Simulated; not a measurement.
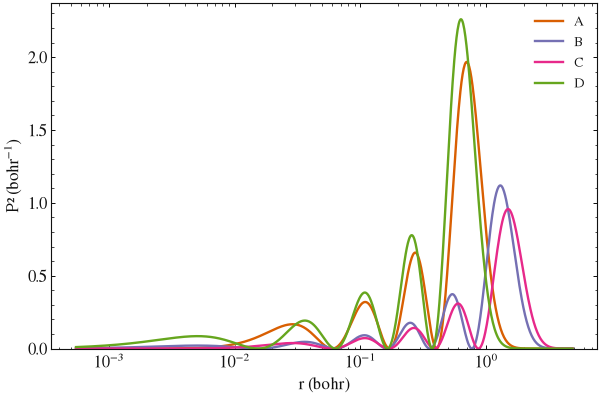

U with charge +7.5 in the configuration [Xe] 4f14 5d10 6s1.5 6p5. The calculation used the in-house radial solver at this level: scalar-relativistic Kohn-Sham, PBE, spin-unpolarised, spherical densities, point nucleus.

```
Z 92
configuration [Xe] 4f14 5d10 6s1.5 6p5
relativity scalar-relativistic
functional pbe,pbe
spin unpolarised
nucleus point
c 137.035999084
```

The plot shows the radial probability densities P² of 6p, 6s, 5s and 5p.

> Which curve belongs to which orbital?

A is 5p; B is 6s; C is 6p; D is 5s. 5s: outer maximum at 0.632 bohr, ⟨r⟩ = 0.665 bohr, 4 nodes, eigenvalue −411.1 eV; 5p: outer maximum at 0.702 bohr, ⟨r⟩ = 0.746 bohr, 3 nodes, eigenvalue −307.2 eV; 6s: outer maximum at 1.30 bohr, ⟨r⟩ = 1.37 bohr, 5 nodes, eigenvalue −136.8 eV; 6p: outer maximum at 1.50 bohr, ⟨r⟩ = 1.58 bohr, 4 nodes, eigenvalue −106.9 eV.

Time and hardware: the run behind this took 0.22 s (wall time) on one thread (processor not recorded).
